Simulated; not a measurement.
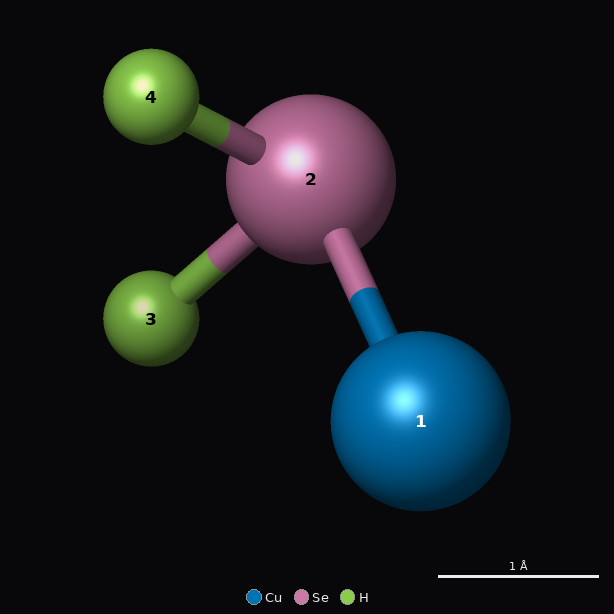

The picture comes from a calculation with the program.

The atoms are numbered. State: charge +1, singlet. Geometry: a pair of rigid molecules at a changed separation.

Give these bond angles: Cu1–Se2–H3, H3–Se2–H4.

```
     angle  degrees
Cu1–Se2–H3     94.0
 H3–Se2–H4     91.9
```

Run time: the PBE-D4/def2-TZVPPD run behind this (4 atoms in its input) took 1.6 s (wall time) on 2 threads of Intel Xeon Platinum 8488C. The host was shared, so the time is rough. The program was a development build.
